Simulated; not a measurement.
AlH$_{2}$ClF: geometry relaxation

AlH$_{2}$ClF, multiplicity 2, computed with UHF/def2-SVP.

The input holds or restrains some coordinates. It belongs to a series of runs on one base structure; here: pulled along the bonds that form and break, towards end A. Figures and captions count atoms from 1; the log counts them from 0 in places.

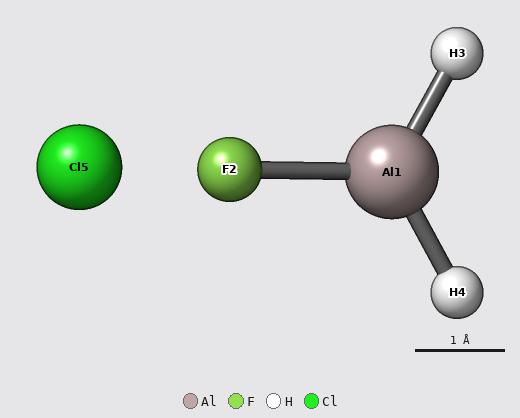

Figure 1. The starting structure (ball-and-stick view, seen at a tilt; atoms are numbered from 1 in the order of the input). Sticks mark near contacts.

Input file:
```yaml
crystal:
  periodic: [false, false, false]
  atoms:
    - { symbol: Al, position_ang: [0.0, 0.0, 0.0] }
    - { symbol: F, position_ang: [0.0, 0.0, 1.94] }
    - { symbol: H, position_ang: [1.351, 0.0, -0.78] }
    - { symbol: H, position_ang: [-1.351, 0.0, -0.78] }
    - { symbol: Cl, position_ang: [0.0, 0.0, 3.74] }
magnetization:
  spin_polarized: true
  initial_magnetization: 1
basis:
  gaussian: { orbitals: def2-SVP }
hamiltonian:
  xc: hf
relax:
  f_tol: 0.15
  max_steps: 25
  restrain:
    - { distance: [1, 4], at: 2.7, k: 30.0 }
    - { distance: [0, 1], at: 1.69, k: 30.0 }
```

Run as:
```bash
dft run input.yaml --threads 1 --pin off --max-ram 2048MiB --backend cpu --events-out ev --progress --plain --runs-dir out
```

Log:
```
The last accepted step is kept in [file] (removed where the run ends without a failure and the disk answers)
Engine: dft, aarch64-unknown-linux-gnu
Functional definition: HF
  exchange = exact_x
  correlation = 0
592 factors; integrals over basis functions are off by at most 4.2e-4 eV
mean field evaluation 1: about -21812.0593 eV, gradient 1.5e1 eV
mean field evaluation 2: about -21812.1307 eV, gradient 1.5e1 eV
mean field evaluation 4: about -21813.5733 eV, gradient 2.6e0 eV
mean field evaluation 8: about -21813.6504 eV, gradient 1.2e-1 eV
mean field evaluation 16: about -21809.7321 eV, gradient 1.9e1 eV
mean field -21813.65071157 eV, -801.6368778267 hartree, gradient 1.8e-5 eV, S^2 0.756972; 0 other end points of the search recorded, 0 dependent functions left out
the calculation of the forces begins
reference -21813.65071157 eV, -801.6368778267 hartree; 21, 20 occupied and 39, 40 virtual orbitals, 592 factors
relax step   1: F+E_penalty+E_count = -21813.65071157 eV  Δ(F+E_penalty+E_count) = +0.000e0 eV  max|allowed force component| = 1.163e1 eV/Å  E_restraint = 13.08750000 eV  max|allowed force component, restraints' pulls added| = 4.613e1 eV/Å  Δτ_max = 0.0000 Å  (64 SCF iters, accepted)
  distance F 1 - Cl 4 = 1.8000 Å
  distance Al 0 - F 1 = 1.9400 Å
these checks for a lower state are left out or cut short: starts, cluster_reference, orbital_swaps, neighbouring_geometries, increment
592 factors; integrals over basis functions are off by at most 4.2e-4 eV
mean field -21815.92653861 eV, -801.7205129278 hartree, gradient 4.9e-5 eV, S^2 0.756104; 0 other end points of the search recorded, 0 dependent functions left out
the calculation of the forces begins
reference -21815.92653861 eV, -801.7205129278 hartree; 21, 20 occupied and 39, 40 virtual orbitals, 592 factors
relax step   2: F+E_penalty+E_count = -21815.92653861 eV  Δ(F+E_penalty+E_count) = -2.276e0 eV  max|allowed force component| = 4.133e0 eV/Å  E_restraint = 4.18719436 eV  max|allowed force component, restraints' pulls added| = 2.169e1 eV/Å  Δτ_max = 0.1934 Å  (54 SCF iters, accepted)
  distance F 1 - Cl 4 = 2.1751 Å
  distance Al 0 - F 1 = 1.7504 Å
these checks for a lower state are left out or cut short: starts, cluster_reference, orbital_swaps, neighbouring_geometries, increment
592 factors; integrals over basis functions are off by at most 3.6e-4 eV
mean field evaluation 32: about -21816.4076 eV, gradient 3.0e-1 eV
mean field -21816.40811426 eV, -801.7382105065 hartree, gradient 1.4e-5 eV, S^2 0.755664; 0 other end points of the search recorded, 0 dependent functions left out
the calculation of the forces begins
reference -21816.40811426 eV, -801.7382105065 hartree; 21, 20 occupied and 39, 40 virtual orbitals, 592 factors
relax step   3: F+E_penalty+E_count = -21816.40811426 eV  Δ(F+E_penalty+E_count) = -4.816e-1 eV  max|allowed force component| = 9.661e-1 eV/Å  E_restraint = 0.51337884 eV  max|allowed force component, restraints' pulls added| = 5.726e0 eV/Å  Δτ_max = 0.1949 Å  (51 SCF iters, accepted)
  distance F 1 - Cl 4 = 2.5250 Å
  distance Al 0 - F 1 = 1.6299 Å
these checks for a lower state are left out or cut short: starts, cluster_reference, orbital_swaps, neighbouring_geometries, increment
592 factors; integrals over basis functions are off by at most 3.5e-4 eV
mean field -21816.33609687 eV, -801.7355639163 hartree, gradient 5.3e-6 eV, S^2 0.755573; 0 other end points of the search recorded, 0 dependent functions left out
the calculation of the forces begins
reference -21816.33609687 eV, -801.7355639163 hartree; 21, 20 occupied and 39, 40 virtual orbitals, 592 factors
relax step   4: F+E_penalty+E_count = -21816.33609687 eV  Δ(F+E_penalty+E_count) = +7.202e-2 eV  max|allowed force component| = 1.390e0 eV/Å  E_restraint = 0.02511705 eV  max|allowed force component, restraints' pulls added| = 1.372e0 eV/Å  Δτ_max = 0.1541 Å  (53 SCF iters, accepted)
  distance F 1 - Cl 4 = 2.6611 Å
  distance Al 0 - F 1 = 1.6773 Å
these checks for a lower state are left out or cut short: starts, cluster_reference, orbital_swaps, neighbouring_geometries, increment
592 factors; integrals over basis functions are off by at most 4.0e-4 eV
mean field evaluation 64: about -21816.4748 eV, gradient 1.8e-5 eV
mean field -21816.47478326 eV, -801.7406605471 hartree, gradient 4.8e-6 eV, S^2 0.755545; 0 other end points of the search recorded, 0 dependent functions left out
the calculation of the forces begins
reference -21816.47478326 eV, -801.7406605471 hartree; 21, 20 occupied and 39, 40 virtual orbitals, 592 factors
relax step   5: F+E_penalty+E_count = -21816.47478326 eV  Δ(F+E_penalty+E_count) = -1.387e-1 eV  max|allowed force component| = 6.891e-1 eV/Å  E_restraint = 0.00309390 eV  max|allowed force component, restraints' pulls added| = 2.565e-1 eV/Å  Δτ_max = 0.1722 Å  (52 SCF iters, accepted)
  distance F 1 - Cl 4 = 2.7013 Å
  distance Al 0 - F 1 = 1.6757 Å
these checks for a lower state are left out or cut short: starts, cluster_reference, orbital_swaps, neighbouring_geometries, increment
592 factors; integrals over basis functions are off by at most 3.9e-4 eV
mean field -21816.48208717 eV, -801.7409289608 hartree, gradient 5.5e-6 eV, S^2 0.755543; 0 other end points of the search recorded, 0 dependent functions left out
the calculation of the forces begins
reference -21816.48208717 eV, -801.7409289608 hartree; 21, 20 occupied and 39, 40 virtual orbitals, 592 factors
relax step   6: F+E_penalty+E_count = -21816.48208717 eV  Δ(F+E_penalty+E_count) = -7.304e-3 eV  max|allowed force component| = 6.088e-1 eV/Å  E_restraint = 0.00408953 eV  max|allowed force component, restraints' pulls added| = 4.081e-2 eV/Å  Δτ_max = 0.0195 Å  (44 SCF iters, accepted)
  distance F 1 - Cl 4 = 2.7058 Å
  distance Al 0 - F 1 = 1.6745 Å
592 factors; integrals over basis functions are off by at most 3.9e-4 eV
mean field evaluation 96: about -21804.5518 eV, gradient 2.7e1 eV
mean field evaluation 128: about -21816.2284 eV, gradient 2.5e-1 eV
mean field evaluation 160: about -21816.2822 eV, gradient 1.8e0 eV
mean field evaluation 192: about -21816.2213 eV, gradient 3.3e-1 eV
mean field evaluation 224: about -21808.4592 eV, gradient 1.8e0 eV
mean field evaluation 256: about -21816.2420 eV, gradient 6.6e-1 eV
```

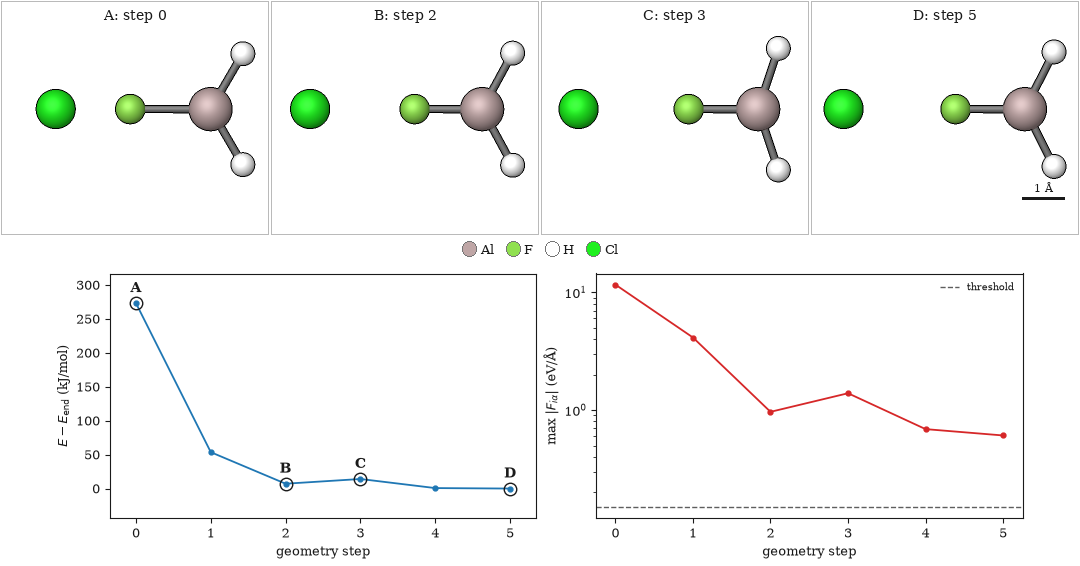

Figure 2. Frames of the restrained relaxation (ball-and-stick view, seen on its broad side) above the curves, on which the letters mark them (the first geometry is step 0 here and step 1 in the log).

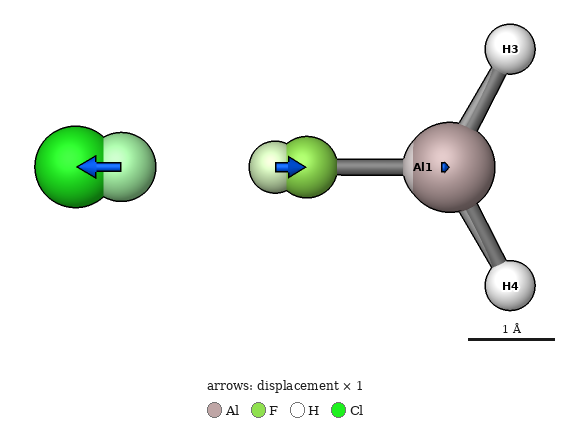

Figure 3. Start (faint) and end (solid) with the displacements as blue arrows, at true length (ball-and-stick view, seen on its broad side). The two geometries are laid on each other by the best rigid fit. The energy falls by 273.2 kJ/mol in 5 geometry steps. Largest force component: 12 eV/Å at the start, 0.61 eV/Å at the end. Cl5 moves most after the best rigid fit: 0.53 Å. By element the largest moves are Cl 0.53 Å, F 0.37 Å, Al 0.11 Å, H 0.05 Å. Among the contacts that change: Al1–F2 1.940 → 1.675 Å. Among the angles that change: H3–Al1–H4 120.0° → 126.5°, F2–Al1–H3 120.0° → 116.8°. (Atoms are counted from 1 in the order of the input.)

```
mean field -21816.48208717 eV, -801.7409289608 hartree, gradient 5.5e-6 eV, S^2 0.755543; 6 other end points of the search recorded, 0 dependent functions left out
the calculation of the forces begins
reference -21816.48208717 eV, -801.7409289608 hartree; 21, 20 occupied and 39, 40 virtual orbitals, 592 factors
Total energy: -21816.48208717 eV, -801.7409289608 hartree
Atom 0 at    -0.000000    -0.000000    -0.105556 Å, force     0.000000    -0.000000     0.492677 eV/Å
Atom 1 at    -0.000000     0.000000     1.568985 Å, force    -0.000000    -0.000000    -0.608764 eV/Å
Atom 2 at     1.395144    -0.000000    -0.809106 Å, force     0.040810     0.000000    -0.025939 eV/Å
Atom 3 at    -1.395144    -0.000000    -0.809106 Å, force    -0.040810    -0.000000    -0.025939 eV/Å
Atom 4 at     0.000000    -0.000000     4.274784 Å, force    -0.000000    -0.000000     0.167964 eV/Å
Dipole moment:     0.000000     0.000000    -0.424733 e Å
```

Trajectory as extended XYZ (Å, eV, eV/Å), 6 frames, from step=1 to step=6:
```
5
Properties=species:S:1:pos:R:3:forces:R:3 step=1 energy=-21813.65071
Al    0.0000    0.0000    0.0000    0.0000   0.0000   2.8541
F     0.0000    0.0000    1.9400    0.0000   0.0000 -11.6251
H     1.3510    0.0000   -0.7800    0.1818   0.0000   0.3537
H    -1.3510    0.0000   -0.7800   -0.1818   0.0000   0.3537
Cl    0.0000    0.0000    3.7400    0.0000   0.0000   8.0636
5
Properties=species:S:1:pos:R:3:forces:R:3 step=2 energy=-21815.92654
Al    0.0000    0.0000   -0.0038    0.0000   0.0000   1.6865
F     0.0000    0.0000    1.7466    0.0000   0.0000  -4.1330
H     1.3557    0.0000   -0.7723    0.1978   0.0000   0.1792
H    -1.3557    0.0000   -0.7723   -0.1978   0.0000   0.1792
Cl    0.0000    0.0000    3.9217    0.0000   0.0000   2.0881
5
Properties=species:S:1:pos:R:3:forces:R:3 step=3 energy=-21816.40811
Al    0.0000    0.0000   -0.0383    0.0000   0.0000  -0.9661
F     0.0000    0.0000    1.5916    0.0000   0.0000   0.5646
H     1.3655    0.0000   -0.7749    0.2670   0.0000  -0.0378
H    -1.3655    0.0000   -0.7749   -0.2670   0.0000  -0.0378
Cl    0.0000    0.0000    4.1166    0.0000   0.0000   0.4771
5
Properties=species:S:1:pos:R:3:forces:R:3 step=4 energy=-21816.33610
Al    0.0000    0.0000   -0.1837    0.0000   0.0000   1.3898
F     0.0000    0.0000    1.4937    0.0000   0.0000  -0.4402
H     1.4806    0.0000   -0.6724   -0.1059   0.0000  -0.5774
H    -1.4806    0.0000   -0.6724    0.1059   0.0000  -0.5774
Cl    0.0000    0.0000    4.1548    0.0000   0.0000   0.2052
5
Properties=species:S:1:pos:R:3:forces:R:3 step=5 energy=-21816.47478
Al    0.0000    0.0000   -0.0932    0.0000   0.0000   0.1725
F     0.0000    0.0000    1.5825    0.0000   0.0000  -0.6891
H     1.4038    0.0000   -0.8266   -0.2237   0.0000   0.1709
H    -1.4038    0.0000   -0.8266    0.2237   0.0000   0.1709
Cl    0.0000    0.0000    4.2839    0.0000   0.0000   0.1747
5
Properties=species:S:1:pos:R:3:forces:R:3 step=6 energy=-21816.48209
Al    0.0000    0.0000   -0.1056    0.0000   0.0000   0.4927
F     0.0000    0.0000    1.5690    0.0000   0.0000  -0.6088
H     1.3951    0.0000   -0.8091    0.0408   0.0000  -0.0259
H    -1.3951    0.0000   -0.8091   -0.0408   0.0000  -0.0259
Cl    0.0000    0.0000    4.2748    0.0000   0.0000   0.1680
```

Key numbers:

| quantity | value |
| --- | --- |
| outcome | converged under the restraints of the input |
| total energy | −21816.4821 eV |
| mean-field energy | −21816.4821 eV |
| ⟨S²⟩ | 0.756 |
| largest force (length of the vector) at the end, held atoms and coordinates included | 0.609 eV/Å |
| hardware | 1 thread of Arm Neoverse V1, 24 GiB of memory available, shared host |
| wall time | 9 s |
| peak memory | 0.14 GiB |
